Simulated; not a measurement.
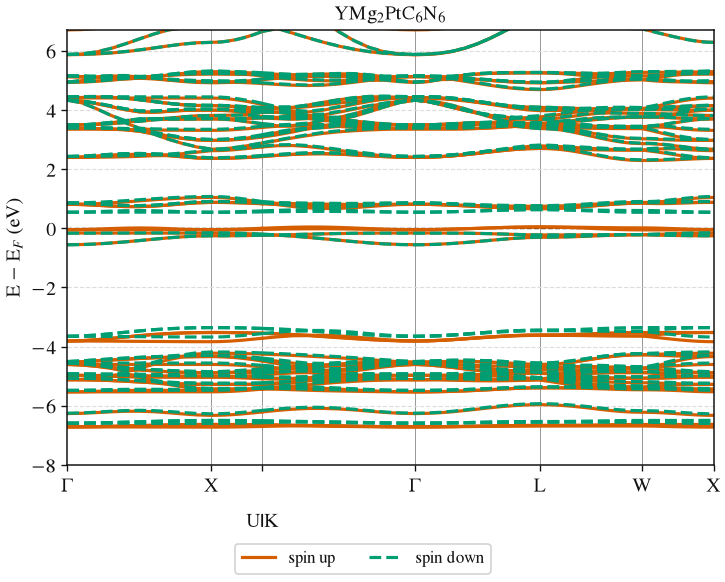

Band structure. Energies are counted from the Fermi level.

> Which Bravais lattice do the labels of the path belong to?

A face-centred cubic lattice: the path Γ–X–U|K–Γ–L–W–X runs through the special points of its Brillouin zone.

System: YMg2PtC6N6, space group Fm-3m, 16 atoms in the cell.

```
Y Mg Pt C N
1.0
     0.00000    5.77479    5.77479
     5.77479    0.00000    5.77479
     5.77479    5.77479    0.00000
Y Mg Pt C N
1 2 1 6 6
Direct
  0.00000 0.00000 0.00000
  0.25000 0.25000 0.25000
  0.75000 0.75000 0.75000
  0.50000 0.50000 0.50000
  0.78145 0.21855 0.21855
  0.21855 0.78145 0.21855
  0.21855 0.21855 0.78145
  0.21855 0.78145 0.78145
  0.78145 0.21855 0.78145
  0.78145 0.78145 0.21855
  0.68034 0.31966 0.31966
  0.31966 0.68034 0.31966
  0.31966 0.31966 0.68034
  0.31966 0.68034 0.68034
  0.68034 0.31966 0.68034
  0.68034 0.68034 0.31966
```

Level of theory: DFT PBE, scalar-relativistic, plane waves, PAW, spin-polarised, 6×6×6 k mesh, Gaussian smearing of 0.1 eV.

> Metal or insulator? Look at both spins.

A half-metal: spin-up bands cross the Fermi level, while the spin-down bands leave a gap of 0.69 eV along the path around it. The cell's moment is 1.0 μB, a whole number as a half-metal requires.

> Are there flat bands near the Fermi level?

11 bands within 1.5 eV of the Fermi level are narrower than 0.3 eV along the path; they lie between −0.2 and 1.0 eV and signal localised states.

The structure is an invented one, so it need not be a known or stable phase. Spin-orbit coupling is left out, which matters for Pt.

Run time: the run behind this (16 atoms in its input, 2 SCF iterations) took 7.9 min (wall time) on one thread of Intel Xeon at 2.5 GHz (Skylake/Cascade Lake), with a peak memory of 2.1 GiB. The command was `dft run input.yaml --threads 1 --pin off --max-ram 2560MiB --backend cpu --events-out ev --progress --plain --runs-dir out`. The host was shared, so the time is rough. The program was a development build.
